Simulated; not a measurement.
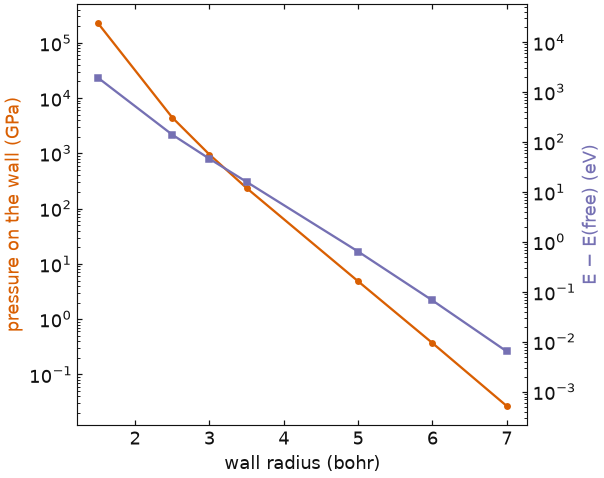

System: the Fr²⁺ ion, configuration [Xe] 4f14 5d10 6s2 6p5 (high spin). It is put inside a hard spherical wall of varying radius. Theory: scalar-relativistic Kohn-Sham, LDA (Slater exchange, Perdew-Wang correlation), spin-polarised, spherical densities, finite nucleus (computed with the in-house radial solver). The plot shows the pressure on the wall (left axis) and the energy above the free species (right axis).

Read the pressure and the energy cost of confinement.

Answer. The pressure grows from 0.027 GPa at 7 bohr through 240 GPa at 3.5 bohr to 230000 GPa at 1.5 bohr, and the energy above the free species from 0.00640 eV through 15.9 eV to 1941 eV. The pressure is −dE/dV with V = 4πR³/3.

Cost: 10 timed runs behind this needed 0.29 to 0.33 s of wall time each (median 0.3 s), on one thread (processor not recorded).
